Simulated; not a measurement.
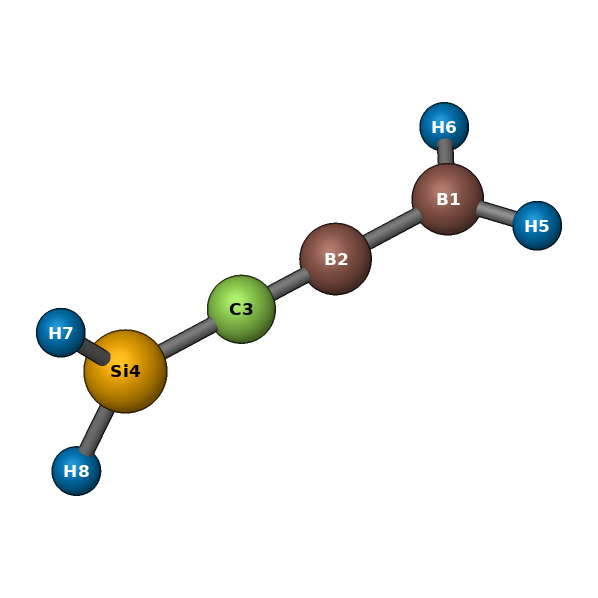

The questions are on Mulliken charges. Computed geometry: PBE0-D4/def2-TZVP optimisation. No frequency run is at hand to confirm it as a minimum. Properties computed with RKS PBE0-D4/def2-TZVP.

List the Mulliken charges.

```json
{"atom": "B1", "value (e)": "0.01"}
{"atom": "B2", "value (e)": "−0.31"}
{"atom": "C3", "value (e)": "0.00"}
{"atom": "Si4", "value (e)": "0.19"}
{"atom": "H5", "value (e)": "0.04"}
{"atom": "H6", "value (e)": "0.04"}
{"atom": "H7", "value (e)": "0.02"}
{"atom": "H8", "value (e)": "0.02"}
```

Mulliken values depend strongly on the basis set and can even reverse the polarity of a bond.

Time and hardware: the PBE0-D4/def2-TZVP relaxation behind this (8 atoms in its input) took 16 s of wall time on 2 threads of Arm Neoverse V2. The host was shared, and the program was a development build.
